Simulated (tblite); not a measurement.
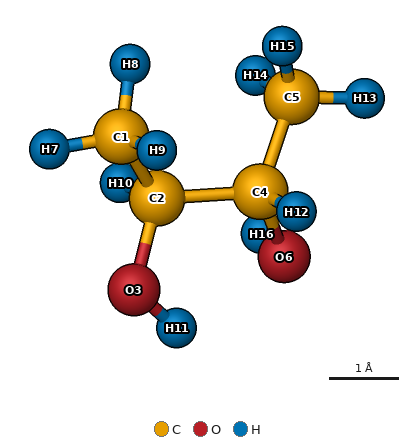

Fig. 1: The starting structure (ball-and-stick view, seen at a tilt; atoms are numbered from 1 in the order of the input). Bond lengths as drawn: C–C 1.53 to 1.54 Å, C–H 1.08 to 1.10 Å, C–O 1.43 to 1.44 Å and H–O 0.98 to 0.99 Å.

Geometry relaxation, with input and output: C4H10O2

- system: C4H10O2
- method: GFN2-xTB geometry optimisation, gas phase (tblite 0.8.0)

## Input
```
{"job": {"xc": "GFN2-xTB", "basis": "xTB", "kind": "relax"}, "charge": 0, "multiplicity": 1}
C      1.541000     0.504300     0.677000
C      0.793900    -0.276700    -0.404000
O      1.543700    -0.159900    -1.614200
C     -0.644500     0.206600    -0.649400
C     -1.558600     0.055500     0.574400
O     -1.187300    -0.570400    -1.731700
H      2.578700     0.189100     0.735300
H      1.082100     0.380600     1.667000
H      1.551700     1.572300     0.437100
H      0.796400    -1.348500    -0.136000
H      0.895000    -0.362100    -2.333600
H     -0.639400     1.237400    -0.979800
H     -2.593700     0.309700     0.305400
H     -1.566800    -0.977300     0.926400
H     -1.252600     0.720300     1.389000
H     -1.347200    -1.472000    -1.391800
```

The first line tells a small driver script what to run in tblite; the rest is the geometry in Å.

Launch command:
```bash
OMP_NUM_THREADS=1 python <driver script> task.json out
```

## The program's output
```
step      E/eV     max force
  0    -592.86334    1.128
  1    -592.90619    0.279
  2    -592.91266    0.234
  3    -592.91953    0.201
  4    -592.92311    0.135
  5    -592.92499    0.081
  6    -592.92603    0.086
  7    -592.92703    0.079
  8    -592.92784    0.072
  9    -592.92848    0.071
 10    -592.92906    0.066
 11    -592.92971    0.067
 12    -592.93048    0.080
 13    -592.93135    0.091
 14    -592.93224    0.075
 15    -592.93300    0.068
 16    -592.93350    0.048
 17    -592.93378    0.039
 18    -592.93378    0.039
 19    -592.93390    0.035
 20    -592.93421    0.029
 21    -592.93430    0.031
 22    -592.93453    0.029
 23    -592.93465    0.030
 24    -592.93477    0.028
 25    -592.93487    0.028
 26    -592.93499    0.028
 27    -592.93510    0.024
 28    -592.93520    0.020
 29    -592.93528    0.025
 30    -592.93536    0.028
 31    -592.93544    0.026
 32    -592.93552    0.021
 33    -592.93560    0.022
 34    -592.93568    0.023
 35    -592.93580    0.030
 36    -592.93593    0.033
 37    -592.93603    0.023
 38    -592.93610    0.016
 39    -592.93615    0.018
 40    -592.93620    0.020
 41    -592.93625    0.017
 42    -592.93627    0.011
 43    -592.93628    0.009
 44    -592.93629    0.008
 45    -592.93630    0.008
 46    -592.93631    0.005
 47    -592.93631    0.005
 48    -592.93631    0.006
 49    -592.93632    0.007
 50    -592.93633    0.007
 51    -592.93633    0.005
 52    -592.93634    0.006
 53    -592.93634    0.007
 54    -592.93635    0.005
 55    -592.93635    0.004
 56    -592.93636    0.004
```

## Trajectory as extended XYZ (Å, eV, eV/Å), 12 frames, from step=0 to step=56
```
16
Properties=species:S:1:pos:R:3:forces:R:3 step=0 energy=-592.86334
C     1.5410    0.5043    0.6770   -0.1990   0.4080   0.2960
C     0.7939   -0.2767   -0.4040    0.8070   0.1170  -0.1190
O     1.5437   -0.1599   -1.6142   -1.0290  -0.1570  -0.2860
C    -0.6445    0.2066   -0.6494   -0.5570  -0.9620   0.1890
C    -1.5586    0.0555    0.5744   -0.1740   0.2470   0.0690
O    -1.1873   -0.5704   -1.7317    0.1850   0.0040   0.4170
H     2.5787    0.1891    0.7353   -0.0610  -0.1750  -0.1010
H     1.0821    0.3806    1.6670    0.0970  -0.0720  -0.3820
H     1.5517    1.5723    0.4371   -0.1050  -0.2070  -0.0360
H     0.7964   -1.3485   -0.1360   -0.2300   0.0160   0.1320
H     0.8950   -0.3621   -2.3336    0.6500   0.2040   0.5070
H    -0.6394    1.2374   -0.9798    0.0360   0.2340  -0.2350
H    -2.5937    0.3097    0.3054    0.3620   0.0000  -0.0290
H    -1.5668   -0.9773    0.9264    0.1540   0.0820   0.0290
H    -1.2526    0.7203    1.3890   -0.0240  -0.2310  -0.2380
H    -1.3472   -1.4720   -1.3918    0.0890   0.4920  -0.2130
16
Properties=species:S:1:pos:R:3:forces:R:3 step=5 energy=-592.92499
C     1.5404    0.5172    0.6767   -0.0440  -0.0210  -0.0040
C     0.8058   -0.2750   -0.3973   -0.0330  -0.0140  -0.0210
O     1.5197   -0.1503   -1.6078    0.0060  -0.0080  -0.0070
C    -0.6512    0.1849   -0.6334    0.0080   0.0050  -0.0580
C    -1.5614    0.0533    0.5791    0.0380   0.0030   0.0210
O    -1.1743   -0.5581   -1.7212   -0.0010  -0.0270  -0.0710
H     2.5702    0.1754    0.7258    0.0080   0.0090  -0.0430
H     1.0787    0.3699    1.6473   -0.0270  -0.0030   0.0240
H     1.5391    1.5750    0.4289   -0.0180  -0.0070  -0.0200
H     0.7795   -1.3451   -0.1137   -0.0020   0.0040   0.0750
H     0.9070   -0.3558   -2.3295    0.0040   0.0240   0.0480
H    -0.6377    1.2183   -0.9907    0.0250   0.0750   0.0130
H    -2.5784    0.3161    0.2965    0.0060  -0.0090  -0.0140
H    -1.5533   -0.9737    0.9379    0.0010  -0.0480   0.0650
H    -1.2465    0.7111    1.3797    0.0390   0.0420   0.0540
H    -1.3452   -1.4544   -1.4073   -0.0110  -0.0230  -0.0620
16
Properties=species:S:1:pos:R:3:forces:R:3 step=10 energy=-592.92906
C     1.5333    0.5166    0.6758   -0.0120   0.0040  -0.0050
C     0.8018   -0.2777   -0.3964   -0.0260  -0.0100   0.0220
O     1.5212   -0.1538   -1.6021    0.0120  -0.0650  -0.0020
C    -0.6523    0.1836   -0.6390    0.0410  -0.0020   0.0290
C    -1.5540    0.0514    0.5835    0.0100   0.0070  -0.0300
O    -1.1720   -0.5566   -1.7327   -0.0150   0.0380   0.0140
H     2.5644    0.1765    0.7133    0.0030   0.0130   0.0090
H     1.0730    0.3675    1.6472    0.0130   0.0100   0.0140
H     1.5302    1.5726    0.4232   -0.0230   0.0260   0.0050
H     0.7748   -1.3431   -0.0940   -0.0040  -0.0100  -0.0270
H     0.9063   -0.3494   -2.3235    0.0000   0.0110  -0.0040
H    -0.6324    1.2234   -0.9881   -0.0140  -0.0480   0.0190
H    -2.5695    0.3133    0.2961   -0.0290  -0.0080   0.0370
H    -1.5483   -0.9741    0.9531    0.0240   0.0180  -0.0060
H    -1.2369    0.7145    1.3825    0.0130   0.0000  -0.0400
H    -1.3472   -1.4557   -1.4280    0.0070   0.0150  -0.0350
16
Properties=species:S:1:pos:R:3:forces:R:3 step=15 energy=-592.93300
C     1.5224    0.5202    0.6756    0.0270   0.0010  -0.0030
C     0.7971   -0.2890   -0.3905    0.0280  -0.0220  -0.0130
O     1.5281   -0.1916   -1.5933   -0.0150  -0.0010   0.0050
C    -0.6496    0.1782   -0.6404   -0.0650   0.0060  -0.0180
C    -1.5461    0.0505    0.5838   -0.0290  -0.0160   0.0470
O    -1.1764   -0.5389   -1.7446    0.0030   0.0050  -0.0280
H     2.5566    0.1887    0.7030    0.0160   0.0330   0.0320
H     1.0737    0.3712    1.6534    0.0170   0.0010  -0.0260
H     1.5067    1.5768    0.4200   -0.0220  -0.0230   0.0050
H     0.7668   -1.3503   -0.0801   -0.0190  -0.0350   0.0300
H     0.9042   -0.3362   -2.3185   -0.0020  -0.0060  -0.0170
H    -0.6290    1.2192   -0.9774    0.0240   0.0450  -0.0230
H    -2.5690    0.3043    0.3135    0.0120  -0.0020  -0.0070
H    -1.5299   -0.9682    0.9678    0.0160  -0.0310  -0.0080
H    -1.2181    0.7230    1.3690   -0.0080   0.0240   0.0080
H    -1.3452   -1.4490   -1.4706    0.0170   0.0220   0.0160
16
Properties=species:S:1:pos:R:3:forces:R:3 step=20 energy=-592.93421
C     1.5224    0.5193    0.6743    0.0010  -0.0020  -0.0020
C     0.7960   -0.2931   -0.3896    0.0000  -0.0090  -0.0080
O     1.5270   -0.1998   -1.5921    0.0000  -0.0080  -0.0080
C    -0.6518    0.1794   -0.6412    0.0210   0.0050  -0.0050
C    -1.5456    0.0492    0.5855   -0.0010   0.0030   0.0010
O    -1.1771   -0.5337   -1.7482   -0.0010   0.0100  -0.0030
H     2.5586    0.1963    0.7054    0.0210   0.0100   0.0030
H     1.0758    0.3711    1.6520   -0.0050  -0.0140   0.0110
H     1.4992    1.5749    0.4190   -0.0130   0.0120  -0.0130
H     0.7624   -1.3540   -0.0743   -0.0170  -0.0030   0.0090
H     0.9035   -0.3350   -2.3197   -0.0080  -0.0100  -0.0010
H    -0.6255    1.2218   -0.9772    0.0100   0.0100   0.0010
H    -2.5682    0.3012    0.3171   -0.0260  -0.0050  -0.0120
H    -1.5246   -0.9693    0.9693    0.0120  -0.0230  -0.0020
H    -1.2173    0.7256    1.3670   -0.0040   0.0120   0.0220
H    -1.3424   -1.4449   -1.4765    0.0100   0.0100   0.0080
16
Properties=species:S:1:pos:R:3:forces:R:3 step=25 energy=-592.93487
C     1.5240    0.5185    0.6735   -0.0060   0.0040  -0.0080
C     0.7970   -0.2949   -0.3900   -0.0080   0.0030   0.0070
O     1.5255   -0.2050   -1.5944    0.0010  -0.0240   0.0140
C    -0.6494    0.1836   -0.6405   -0.0010   0.0030   0.0110
C    -1.5458    0.0496    0.5857    0.0050  -0.0010  -0.0070
O    -1.1765   -0.5287   -1.7476    0.0040   0.0100   0.0110
H     2.5637    0.2041    0.7071   -0.0160   0.0000  -0.0160
H     1.0765    0.3659    1.6509    0.0100   0.0060  -0.0100
H     1.4928    1.5736    0.4151   -0.0050   0.0030   0.0160
H     0.7554   -1.3547   -0.0705    0.0110   0.0020  -0.0140
H     0.9002   -0.3401   -2.3209   -0.0050  -0.0080   0.0090
H    -0.6198    1.2262   -0.9766    0.0000  -0.0020   0.0150
H    -2.5702    0.2961    0.3144    0.0140  -0.0090   0.0000
H    -1.5198   -0.9714    0.9662    0.0050   0.0160  -0.0060
H    -1.2233    0.7257    1.3714   -0.0100  -0.0080  -0.0120
H    -1.3379   -1.4397   -1.4730    0.0000   0.0040  -0.0080
16
Properties=species:S:1:pos:R:3:forces:R:3 step=30 energy=-592.93536
C     1.5234    0.5198    0.6712    0.0050   0.0030   0.0100
C     0.7964   -0.2964   -0.3889    0.0100  -0.0030   0.0000
O     1.5247   -0.2172   -1.5935    0.0040   0.0060  -0.0120
C    -0.6470    0.1873   -0.6383   -0.0100  -0.0030  -0.0080
C    -1.5450    0.0496    0.5848   -0.0060  -0.0060   0.0090
O    -1.1755   -0.5214   -1.7462   -0.0050   0.0010  -0.0210
H     2.5639    0.2097    0.7015    0.0050   0.0000  -0.0150
H     1.0797    0.3638    1.6492    0.0020   0.0010   0.0130
H     1.4858    1.5755    0.4168   -0.0010   0.0010   0.0000
H     0.7530   -1.3556   -0.0699   -0.0030  -0.0050   0.0270
H     0.8960   -0.3473   -2.3180    0.0000  -0.0060  -0.0010
H    -0.6151    1.2306   -0.9706    0.0010   0.0070   0.0040
H    -2.5696    0.2897    0.3106   -0.0020  -0.0010  -0.0050
H    -1.5139   -0.9713    0.9629    0.0000  -0.0100   0.0110
H    -1.2304    0.7256    1.3729    0.0040   0.0080   0.0000
H    -1.3341   -1.4336   -1.4736   -0.0030   0.0050  -0.0120
16
Properties=species:S:1:pos:R:3:forces:R:3 step=35 energy=-592.93580
C     1.5238    0.5214    0.6710   -0.0010  -0.0030  -0.0160
C     0.7965   -0.2983   -0.3872   -0.0200   0.0030   0.0060
O     1.5241   -0.2269   -1.5935   -0.0150  -0.0050   0.0260
C    -0.6467    0.1891   -0.6382    0.0170  -0.0030   0.0080
C    -1.5452    0.0472    0.5850    0.0050   0.0020  -0.0140
O    -1.1756   -0.5125   -1.7510    0.0100   0.0090   0.0150
H     2.5657    0.2153    0.6903    0.0060   0.0070   0.0130
H     1.0856    0.3626    1.6517    0.0190  -0.0070  -0.0090
H     1.4794    1.5775    0.4193    0.0020   0.0020  -0.0060
H     0.7507   -1.3556   -0.0588   -0.0010   0.0170  -0.0080
H     0.8926   -0.3567   -2.3159    0.0070   0.0000   0.0010
H    -0.6113    1.2352   -0.9629   -0.0050  -0.0140  -0.0030
H    -2.5696    0.2825    0.3061   -0.0120  -0.0060   0.0090
H    -1.5091   -0.9732    0.9651   -0.0050   0.0050   0.0040
H    -1.2354    0.7272    1.3719    0.0010  -0.0060  -0.0080
H    -1.3332   -1.4259   -1.4821   -0.0090   0.0010  -0.0200
16
Properties=species:S:1:pos:R:3:forces:R:3 step=40 energy=-592.93620
C     1.5257    0.5234    0.6687    0.0070   0.0040   0.0100
C     0.7943   -0.2996   -0.3833    0.0140  -0.0010   0.0000
O     1.5217   -0.2372   -1.5892    0.0170  -0.0030  -0.0100
C    -0.6459    0.1904   -0.6363   -0.0160   0.0010  -0.0020
C    -1.5465    0.0448    0.5841   -0.0100  -0.0010   0.0090
O    -1.1732   -0.5024   -1.7548    0.0000  -0.0040  -0.0120
H     2.5695    0.2232    0.6823    0.0030   0.0050  -0.0040
H     1.0972    0.3594    1.6524    0.0020   0.0050   0.0070
H     1.4737    1.5798    0.4192    0.0020  -0.0020  -0.0030
H     0.7469   -1.3538   -0.0485   -0.0070  -0.0130  -0.0030
H     0.8913   -0.3661   -2.3127   -0.0020   0.0020   0.0070
H    -0.6086    1.2373   -0.9567   -0.0020   0.0040  -0.0020
H    -2.5725    0.2736    0.3046    0.0000   0.0000   0.0070
H    -1.5060   -0.9739    0.9681   -0.0020   0.0020  -0.0050
H    -1.2399    0.7280    1.3693   -0.0040   0.0000   0.0020
H    -1.3353   -1.4180   -1.4965   -0.0040   0.0000  -0.0010
16
Properties=species:S:1:pos:R:3:forces:R:3 step=45 energy=-592.93630
C     1.5269    0.5240    0.6690   -0.0010  -0.0020  -0.0030
C     0.7948   -0.3003   -0.3823   -0.0050  -0.0010   0.0020
O     1.5232   -0.2405   -1.5882   -0.0050  -0.0010   0.0060
C    -0.6465    0.1906   -0.6364    0.0050   0.0000   0.0000
C    -1.5477    0.0442    0.5841    0.0020  -0.0010  -0.0030
O    -1.1722   -0.5004   -1.7570    0.0010   0.0000   0.0020
H     2.5715    0.2262    0.6797    0.0010  -0.0010  -0.0010
H     1.1009    0.3601    1.6539    0.0030   0.0040   0.0000
H     1.4730    1.5801    0.4185   -0.0010   0.0000  -0.0010
H     0.7450   -1.3547   -0.0472    0.0000   0.0010   0.0000
H     0.8911   -0.3677   -2.3105    0.0030   0.0020  -0.0020
H    -0.6090    1.2380   -0.9555    0.0000   0.0000   0.0000
H    -2.5742    0.2717    0.3059   -0.0010   0.0020  -0.0020
H    -1.5058   -0.9742    0.9681   -0.0010  -0.0040  -0.0020
H    -1.2418    0.7280    1.3692    0.0000  -0.0020   0.0020
H    -1.3370   -1.4161   -1.5005   -0.0020   0.0010   0.0020
16
Properties=species:S:1:pos:R:3:forces:R:3 step=50 energy=-592.93633
C     1.5274    0.5241    0.6688    0.0000   0.0030   0.0010
C     0.7942   -0.3007   -0.3813    0.0050   0.0010  -0.0020
O     1.5230   -0.2418   -1.5868    0.0060   0.0010  -0.0040
C    -0.6463    0.1908   -0.6361   -0.0030   0.0000   0.0000
C    -1.5481    0.0436    0.5837   -0.0020   0.0000   0.0010
O    -1.1714   -0.4999   -1.7572   -0.0030  -0.0010   0.0000
H     2.5722    0.2268    0.6781   -0.0030  -0.0010  -0.0010
H     1.1031    0.3620    1.6547    0.0010  -0.0020   0.0000
H     1.4726    1.5799    0.4175    0.0010   0.0020  -0.0030
H     0.7441   -1.3551   -0.0463   -0.0010   0.0000   0.0050
H     0.8920   -0.3671   -2.3104   -0.0020   0.0010   0.0030
H    -0.6088    1.2383   -0.9552    0.0020   0.0000   0.0030
H    -2.5745    0.2718    0.3053    0.0020  -0.0020  -0.0010
H    -1.5062   -0.9755    0.9667   -0.0040   0.0030  -0.0030
H    -1.2426    0.7267    1.3696    0.0010  -0.0040   0.0000
H    -1.3383   -1.4150   -1.5003   -0.0010   0.0000   0.0010
16
Properties=species:S:1:pos:R:3:forces:R:3 step=56 energy=-592.93636
C     1.5279    0.5250    0.6683    0.0020   0.0010   0.0010
C     0.7943   -0.3009   -0.3806    0.0000   0.0000   0.0010
O     1.5239   -0.2433   -1.5857   -0.0010  -0.0020  -0.0010
C    -0.6461    0.1909   -0.6360   -0.0020   0.0000   0.0020
C    -1.5486    0.0428    0.5831   -0.0020  -0.0020   0.0020
O    -1.1714   -0.4994   -1.7572    0.0020   0.0000  -0.0010
H     2.5725    0.2272    0.6762    0.0020   0.0020   0.0010
H     1.1056    0.3636    1.6552   -0.0030   0.0010  -0.0020
H     1.4730    1.5804    0.4153    0.0020   0.0010   0.0020
H     0.7432   -1.3546   -0.0439    0.0030  -0.0010   0.0000
H     0.8926   -0.3662   -2.3093   -0.0020  -0.0010  -0.0010
H    -0.6080    1.2386   -0.9540    0.0000   0.0000  -0.0010
H    -2.5747    0.2719    0.3042    0.0010   0.0030   0.0000
H    -1.5083   -0.9769    0.9642   -0.0010  -0.0030  -0.0010
H    -1.2430    0.7237    1.3707    0.0000   0.0000   0.0000
H    -1.3406   -1.4139   -1.4996    0.0000   0.0010  -0.0010
```

## Key numbers

| quantity | value |
| --- | --- |
| outcome | converged |
| total energy | −592.9364 eV |
| hardware | 1 CPU thread, shared host |
| peak memory | 0.2 GiB |

Time and hardware: the GFN2-xTB geometry optimisation behind this (16 atoms in its input) took 0.21 s on one thread of Arm Neoverse V2. The machine was shared with other jobs, which can slow a run.
